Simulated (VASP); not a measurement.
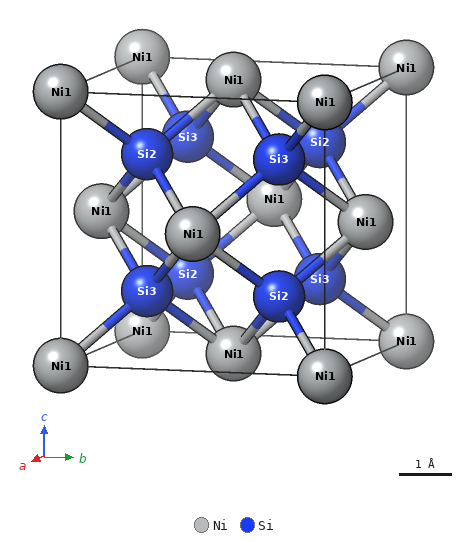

Fig. 1: The structure (ball-and-stick view of the cell 4 times as large as that of the calculation, set on its symmetry axes, seen slightly off an axis; atoms are numbered from 1 in the order of the input). Near neighbours in the crystal (not all of them lie inside the picture): Ni has 8 Si at 2.32 Å; Si has 4 Ni at 2.32 Å.

NiSi2: potential calculation

The run: potential calculation of NiSi2 (Fm-3m, 3 atoms in the cell). Method and program: Kohn-Sham DFT of a periodic cell, LDA, VASP PAW LDA potentials, recommended, no spin polarisation (VASP 6.6.1).

The structure was built on a prototype by a generator; it need not be a known phase.

INCAR:
```
PREC = Accurate
ENCUT = 520
EDIFF = 1E-6
ISMEAR = 1
SIGMA = 0.1
LREAL = F
LASPH = T
NELM = 120
ALGO = Normal
ISIF = 2
LWAVE = F
LCHARG = T
GGA = CA
LVHAR = T
```

KPOINTS:
```
Automatic mesh
0
Gamma
  14 14 14
```

POSCAR:
```
Si2Ni                                   
1.0
    0.0000000000      2.6771543786      2.6771543786
    2.6771543786      0.0000000000      2.6771543786
    2.6771543786      2.6771543786      0.0000000000
  Ni              Si            
     1     2
Direct
     0.0000000000000000    0.0000000000000000    0.0000000000000000
     0.2500000000000000    0.2500000000000000    0.2500000000000000
     0.7500000000000000    0.7500000000000000    0.7500000000000000
```

Run on 1 thread of Intel Xeon (Granite Rapids), 64 GiB of memory available, shared host.

Launched with:
```bash
cat potpaw_LDA.64/Ni/POTCAR potpaw_LDA.64/Si/POTCAR > POTCAR
mpirun -np 1 vasp_std > vasp.out
```

OSZICAR:
```
N       E                     dE             d eps       ncg     rms          rms(c)
DAV:   1     0.702846364715E+02    0.70285E+02   -0.79741E+03  2712   0.142E+03
DAV:   2    -0.175786687743E+02   -0.87863E+02   -0.82614E+02  2779   0.255E+02
DAV:   3    -0.218807342543E+02   -0.43021E+01   -0.41808E+01  3458   0.634E+01
DAV:   4    -0.219691880496E+02   -0.88454E-01   -0.88027E-01  3263   0.861E+00
DAV:   5    -0.219715507068E+02   -0.23627E-02   -0.23622E-02  3545   0.151E+00    0.164E+01
DAV:   6    -0.259247636092E+02   -0.39532E+01   -0.50292E+01  2982   0.180E+02    0.233E+01
DAV:   7    -0.199931028599E+02    0.59317E+01   -0.15084E+01  3257   0.115E+02    0.383E+00
DAV:   8    -0.199619960591E+02    0.31107E-01   -0.20890E+00  4064   0.239E+01    0.278E+00
DAV:   9    -0.199001272569E+02    0.61869E-01   -0.29868E-01  3375   0.118E+01    0.552E-01
DAV:  10    -0.198989496678E+02    0.11776E-02   -0.11127E-02  3762   0.206E+00    0.250E-01
DAV:  11    -0.198987398347E+02    0.20983E-03   -0.70393E-04  3399   0.225E-01    0.472E-02
DAV:  12    -0.198987521605E+02   -0.12326E-04   -0.60142E-05  4050   0.154E-01    0.240E-02
DAV:  13    -0.198987457629E+02    0.63976E-05   -0.15814E-05  3744   0.103E-01    0.663E-03
DAV:  14    -0.198987457384E+02    0.24454E-07   -0.22393E-06  2304   0.277E-02
   1 F= -.19898746E+02 E0= -.19898788E+02  d E =0.128143E-03
```

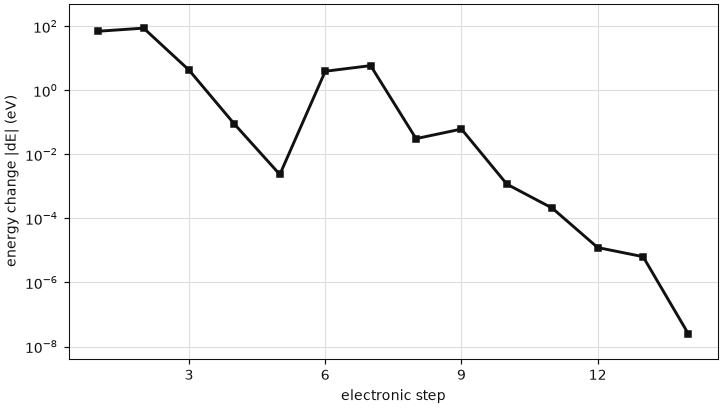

Fig. 2: Convergence of the self-consistent field: energy change |dE| against the electronic step. It takes 14 electronic steps. The density is held fixed in the first few steps, and dE rises again when its update begins.

Parts of OUTCAR:
```
PREC = Accurate
   ENCUT = 520
   EDIFF = 1E-6
   ISMEAR = 1
   LREAL = F
   LASPH = T
   NELM = 120
   ISIF = 2
   GGA = CA

 ion  position               nearest neighbor table
   1  0.000  0.000  0.000-   3 2.32   3 2.32   3 2.32   2 2.32   3 2.32   2 2.32   2 2.32   2 2.32

   2  0.250  0.250  0.250-   1 2.32   1 2.32   1 2.32   1 2.32   3 2.68   3 2.68   3 2.68   3 2.68
                             3 2.68   3 2.68
   3  0.750  0.750  0.750-   1 2.32   1 2.32   1 2.32   1 2.32   2 2.68   2 2.68   2 2.68   2 2.68
                             2 2.68   2 2.68

  LATTYP: Found a face centered cubic cell.
 ALAT       =     5.3543087572

  Lattice vectors:

 A1 = (   0.0000000000,   2.6771543786,   2.6771543786)
 A2 = (   2.6771543786,   0.0000000000,   2.6771543786)
 A3 = (   2.6771543786,   2.6771543786,   0.0000000000)

Analysis of symmetry for initial positions (statically):
=====================================================================
 Subroutine PRICEL returns:
 Original cell was already a primitive cell.

 Routine SETGRP: Setting up the symmetry group for a
 face centered cubic supercell.

 Subroutine GETGRP returns: Found 48 space group operations
 (whereof 48 operations were pure point group operations)
 out of a pool of 48 trial point group operations.

The static configuration has the point symmetry O_h .

Analysis of symmetry for dynamics (positions and initial velocities):
=====================================================================
 Subroutine PRICEL returns:
 Original cell was already a primitive cell.

 Routine SETGRP: Setting up the symmetry group for a
 face centered cubic supercell.

 Subroutine GETGRP returns: Found 48 space group operations
 (whereof 48 operations were pure point group operations)
 out of a pool of 48 trial point group operations.

The dynamic configuration has the point symmetry O_h .

 Subroutine INISYM returns: Found 48 space group operations
 (whereof 48 operations are pure point group operations),
 and found     1 'primitive' translations

----------------------------------------------------------------------------------------

                                     Primitive cell

  volume of cell :      38.3752

  direct lattice vectors                    reciprocal lattice vectors
     0.000000000  2.677154379  2.677154379    -0.186765472  0.186765472  0.186765472
     2.677154379  0.000000000  2.677154379     0.186765472 -0.186765472  0.186765472
     2.677154379  2.677154379  0.000000000     0.186765472  0.186765472 -0.186765472

  length of vectors
     3.786068031  3.786068031  3.786068031     0.323487286  0.323487286  0.323487286

  position of ions in fractional coordinates (direct lattice)
     0.000000000  0.000000000  0.000000000
     0.250000000  0.250000000  0.250000000
     0.750000000  0.750000000  0.750000000

  ion indices of the primitive-cell ions
   primitive index   ion index
                 1           1
                 2           2
                 3           3

----------------------------------------------------------------------------------------

 KPOINTS: Automatic mesh

Automatic generation of k-mesh.
 Grid dimensions read from file:
 generate k-points for:   14   14   14

 Generating k-lattice:

  Cartesian coordinates                     Fractional coordinates (reciprocal lattice)
    -0.013340391  0.013340391  0.013340391     0.071428571  0.000000000  0.000000000
     0.013340391 -0.013340391  0.013340391     0.000000000  0.071428571  0.000000000
     0.013340391  0.013340391 -0.013340391     0.000000000  0.000000000  0.071428571

  Length of vectors
     0.023106235  0.023106235  0.023106235

  Shift w.r.t. Gamma in fractional coordinates (k-lattice)
     0.000000000  0.000000000  0.000000000

 Subroutine IBZKPT returns following result:
 ===========================================

 Found    104 irreducible k-points:

 Following reciprocal coordinates:
            Coordinates               Weight
  0.000000  0.000000  0.000000      1.000000
  0.071429  0.000000  0.000000      8.000000
  0.142857  0.000000  0.000000      8.000000
  0.214286  0.000000  0.000000      8.000000
  0.285714  0.000000  0.000000      8.000000
  0.357143  0.000000  0.000000      8.000000
  0.428571  0.000000  0.000000      8.000000
  0.500000  0.000000  0.000000      4.000000
  0.071429  0.071429  0.000000      6.000000
  0.142857  0.071429  0.000000     24.000000
  0.214286  0.071429  0.000000     24.000000
  0.285714  0.071429  0.000000     24.000000
  0.357143  0.071429  0.000000     24.000000
  0.428571  0.071429  0.000000     24.000000
  0.500000  0.071429  0.000000     24.000000
 -0.428571  0.071429  0.000000     24.000000
 -0.357143  0.071429  0.000000     24.000000
 -0.285714  0.071429  0.000000     24.000000
 -0.214286  0.071429  0.000000     24.000000
 -0.142857  0.071429  0.000000     24.000000
 -0.071429  0.071429  0.000000     12.000000
  0.142857  0.142857  0.000000      6.000000
  0.214286  0.142857  0.000000     24.000000
  0.285714  0.142857  0.000000     24.000000
 [... further k-points ...]
   k-points           NKPTS =    104   k-points in BZ     NKDIM =    104   number of bands    NBANDS=     13
   number of dos      NEDOS =    301   number of ions     NIONS =      3
   total plane-waves  NPLWV =  21952
   dimension x,y,z NGX =    28 NGY =   28 NGZ =   28
   dimension x,y,z NGXF=    56 NGYF=   56 NGZF=   56
   ions per type =               1   2
   NGX,Y,Z   is equivalent  to a cutoff of  12.29, 12.29, 12.29 a.u.
   NGXF,Y,Z  is equivalent  to a cutoff of  24.59, 24.59, 24.59 a.u.
 SYSTEM =  unknown system
   PREC   = accura    normal or accurate (medium, high low for compatibility)
   ISTART =      0    job   : 0-new  1-cont  2-samecut
   ICHARG =      2    charge: 1-file 2-atom 10-const
   ISPIN  =      1    spin polarized calculation?
   LNONCOLLINEAR =      F non collinear calculations
   LSORBIT =      F    spin-orbit coupling
   LASPH  =      T    aspherical Exc in radial PAW
   ENCUT  =  520.0 eV  38.22 Ry    6.18 a.u.   7.04  7.04  7.04*2*pi/ulx,y,z
   NELM   =    120;   NELMIN=  2; NELMDL= -5     # of ELM steps
   EDIFF  = 0.1E-05   stopping-criterion for ELM
   LREAL  =      F    real-space projection
   EDIFFG = 0.1E-04   stopping-criterion for IOM
   NSW    =      0    number of steps for IOM
   IBRION =     -1    ionic relax: 0-MD 1-quasi-New 2-CG
   NFREE  =      0    steps in history (QN), initial steepest desc. (CG)
   ISIF   =      2    stress and relaxation
   ISYM   =      2    0-nonsym 1-usesym 2-fastsym
   POTIM  = 0.5000    time-step for ionic-motion
   TEBEG  =    0.0;   TEEND  =   0.0 temperature during run
   PSTRESS=    0.0 pullay stress
   NELECT =      18.0000    total number of electrons
   NUPDOWN=      -1.0000    fix difference up-down
   EMIN   =  10.00;   EMAX   =-10.00  energy-range for DOS
   EFERMI =   0.00;   METHOD = LEGACY
   ISMEAR =     1;   SIGMA  =   0.10  broadening in eV -4-tet -1-fermi 0-gaus
   EFERMI_NEDOS =   21; number of points for ismear=-14 and -15
   IALGO  =     38    algorithm
   IMIX   =      4    mixing-type and parameters
     AMIX     =   0.40;   BMIX     =  1.00
     AMIX_MAG =   1.60;   BMIX_MAG =  1.00
  volume/ion in A,a.u.               =      12.79        86.32
  Fermi-wavevector in a.u.,A,eV,Ry     =   1.271986  2.403705 22.013516  1.617948
  Thomas-Fermi vector in A             =   2.404889
   LORBIT       =      0    0 simple, 1 ext, 2 COOP (PROOUT), +10 PAW based schemes
   GGA     = CA    functional components
   LHFCALC =     F    Hartree Fock is set to
   AEXX    =    0.0000 exact exchange contribution
   IVDW    =     0    specifies the selected vdW correction
   LEPSILON=     F    determine dielectric tensor
   LRPA    =     F    only Hartree local field effects (RPA)
 non-spin polarized calculation
 Methfessel and Paxton  Order N= 1 SIGMA  =   0.10
  energy-cutoff  :      520.00
  volume of cell :       38.38
 maximum number of plane-waves:      1056
   NGX = 15   NGY = 15   NGZ = 15

 number of electron      17.9999990 magnetization

 Free energy of the ion-electron system (eV)
  ---------------------------------------------------
  ext. energy  EPLUGINS =         0.00000000
  ---------------------------------------------------
  free energy    TOTEN  =       -19.89874574 eV

  energy without entropy =      -19.89887388  energy(sigma->0) =      -19.89878845

 E-fermi :  10.8518     XC(G=0): -11.8887     alpha+bet :-17.2407

 val. band max:       10.8472343846   @ k =  -0.2143   0.1429   0.0000
 cond. band min:      10.8749845398   @ k =  -0.4286   0.4286   0.0714
 fundamental gap:      0.0277501551
 Fermi energy:        10.8517922919

 k-point     1 :       0.0000    0.0000    0.0000
  band No.  band energies     occupation
      1      -3.2943      2.00000
      2       5.3691      2.00000
      3       5.3691      2.00000
      4       5.3691      2.00000
      5       7.0983      2.00000
      6       7.0983      2.00000
      7      10.6353      2.00907
      8      12.5375     -0.00000
      9      12.5375     -0.00000
     10      12.5375     -0.00000
     11      13.0277      0.00000
     12      13.0277      0.00000
     13      13.0277      0.00000

 k-point     2 :       0.0714    0.0000    0.0000
  band No.  band energies     occupation
      1      -3.2171      2.00000
      2       5.2224      2.00000
      3       5.3940      2.00000
      4       5.3940      2.00000
      5       7.0834      2.00000
      6       7.0834      2.00000
      7      10.5003      2.00001
      8      11.6500     -0.00000
      9      12.0874     -0.00000
     10      12.0874     -0.00000
     11      13.4947      0.00000
     12      13.4947      0.00000
     13      14.1192      0.00000

 k-point     3 :       0.1429    0.0000    0.0000
  band No.  band energies     occupation
      1      -2.9863      2.00000
      2       4.8010      2.00000
      3       5.4636      2.00000
      4       5.4636      2.00000
      5       7.0481      2.00000
      6       7.0481      2.00000
      7       9.6558      2.00000
      8      11.4964     -0.00000
      9      11.4964     -0.00000
     10      11.4978     -0.00000
     11      13.8272      0.00000
     12      13.8272      0.00000
     13      14.9072      0.00000

 k-point     4 :       0.2143    0.0000    0.0000
  band No.  band energies     occupation
      1      -2.6051      2.00000
      2       4.1419      2.00000
      3       5.5626      2.00000
      4       5.5626      2.00000
      5       7.0188      2.00000
      6       7.0188      2.00000
      7       8.6360      2.00000
      8      10.9143      0.13814
      9      10.9143      0.13814
     10      11.7932     -0.00000
     11      13.4979      0.00000
     12      13.4979      0.00000
     13      14.5006      0.00000

 k-point     5 :       0.2857    0.0000    0.0000
  band No.  band energies     occupation
      1      -2.0792      2.00000
      2       3.2915      2.00000
      3       5.6648      2.00000
      4       5.6648      2.00000
      5       7.0310      2.00000
      6       7.0310      2.00000
      7       7.8317      2.00000
      8      10.3487      2.00000
      9      10.3487      2.00000
     10      12.1231     -0.00000
     11      13.1062      0.00000
     12      13.1062      0.00000
     13      14.0806      0.00000

 [... the levels of 18 k-points are left out ...]

 k-point    24 :       0.2857    0.1429    0.0000
  band No.  band energies     occupation
      1      -2.1763      2.00000
      2       3.8876      2.00000
      3       5.5452      2.00000
      4       5.5825      2.00000
      5       6.5632      2.00000
      6       7.2344      2.00000
      7       8.2466      2.00000
      8       9.4076      2.00000
      9      10.0084      2.00000
     10      11.2186     -0.00000
     11      13.7481      0.00000
     12      14.4434      0.00000
     13      14.9366      0.00000

 [... further k-points ...]

------------------------ aborting loop because EDIFF is reached ----------------------------------------

  FORCE on cell =-STRESS in cart. coord.  units (eV):
  Direction    XX          YY          ZZ          XY          YZ          ZX
  --------------------------------------------------------------------------------------
  -------------------------------------------------------------------------------------
  Total       -0.0342310     -0.0342310     -0.0342310     -0.0000000     -0.0000000      0.0000000
  in kB       -1.4291554     -1.4291554     -1.4291554     -0.0000000     -0.0000000      0.0000000
  external PRESSURE =      -1.4291554 kB  Pullay stress =       0.0000000 kB

 VOLUME and BASIS-vectors are now :
 -----------------------------------------------------------------------------
  energy-cutoff  :      520.00
  volume of cell :       38.38
      direct lattice vectors                 reciprocal lattice vectors
     0.000000000  2.677154379  2.677154379    -0.186765472  0.186765472  0.186765472
     2.677154379  0.000000000  2.677154379     0.186765472 -0.186765472  0.186765472
     2.677154379  2.677154379  0.000000000     0.186765472  0.186765472 -0.186765472

 POSITION                                       TOTAL-FORCE (eV/Angst)
 -----------------------------------------------------------------------------------
      0.00000      0.00000      0.00000         0.000000      0.000000     -0.000000
      1.33858      1.33858      1.33858        -0.000000     -0.000000     -0.000000
      4.01573      4.01573      4.01573         0.000000      0.000000      0.000000
 -----------------------------------------------------------------------------------
    total drift:                               -0.000000     -0.000000      0.000000

  FREE ENERGIE OF THE ION-ELECTRON SYSTEM (eV)
  ---------------------------------------------------
  free  energy   TOTEN  =       -19.8987457384 eV

  energy  without entropy=      -19.8988738811  energy(sigma->0) =      -19.89878845
```

CONTCAR:
```
Si2Ni
   1.00000000000000
     0.0000000000000000    2.6771543786000001    2.6771543786000001
     2.6771543786000001    0.0000000000000000    2.6771543786000001
     2.6771543786000001    2.6771543786000001    0.0000000000000000
  Ni              Si
     1     2
Direct
     0.0000000000000000    0.0000000000000000    0.0000000000000000
     0.2500000000000000    0.2500000000000000    0.2500000000000000
     0.7500000000000000    0.7500000000000000    0.7500000000000000

  0.00000000E+00  0.00000000E+00  0.00000000E+00
  0.00000000E+00  0.00000000E+00  0.00000000E+00
  0.00000000E+00  0.00000000E+00  0.00000000E+00
```

Summary:

| quantity | value |
| --- | --- |
| outcome | converged |
| space group (tolerance 0.01 Å) | Fm-3m (225) |
| electrons treated | 18 |
| free energy | −19.8987 eV |
| Fermi energy of the self-consistent step | 10.852 eV |
| gap on the k-point mesh | none (metallic) |
| pressure | −0.14 GPa |
| largest force (length of the vector) | under 0.001 eV/Å |
| wall time | 21 s |
| peak memory | 0.17 GiB |

Notes:

The run has no spin polarisation, so a magnetic state may lie lower.
